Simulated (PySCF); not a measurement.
Molecule: C₂H₅NSSi, SMILES N#CCS[SiH3].

```xyz
10

N     -1.5612     1.7273    -1.4101
C     -1.4705     0.7421    -0.8095
C     -1.3283    -0.4872    -0.0452
S      0.2211    -1.4004    -0.4009
Si     1.6793    -0.0043     0.3522
H     -1.4095    -0.2647     1.0302
H     -2.1476    -1.1744    -0.3056
H      2.9676    -0.7438     0.2497
H      1.3698     0.3304     1.7751
H      1.7146     1.2484    -0.4544
```

Simulated rotational absorption lines between 6 and 18 GHz at 2 K: rigid rotor with the equilibrium constants and dipole of one optimised conformer (PBE0-D3(BJ)/def2-SVP, PySCF 2.14.0), commonest isotopes; no centrifugal distortion, hyperfine structure, internal rotation or nuclear-spin weights; lines within 1 MHz of each other are summed.

Question: What are the rotational constants, and what kind of rotor is it?

Answer: Rotational constants A, B, C = 4.856, 2.037, 1.577 GHz; Ray's κ = −0.72, an asymmetric top on the prolate side.

Question: Which dipole components drive the lines?

Answer:
|μa|, |μb|, |μc| = 1.81, 1.34, 1.89 D; a-type lines carry 48 % of the intensity in this range.

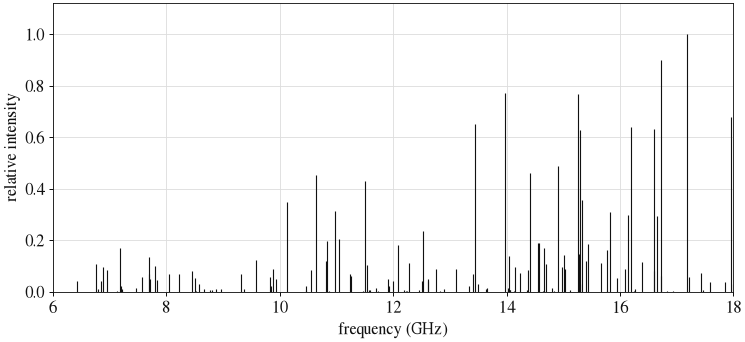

Known limits of this run: coarse grid, loose stop and no frequency check, small forces are noise and the end may be a saddle.

The PBE0-D3(BJ)/def2-SVP geometry optimisation behind this (10 atoms in its input) needed 20 s of wall time on one thread of Arm Neoverse V2, with a peak memory of 0.43 GiB. The host was shared, so the time is rough.
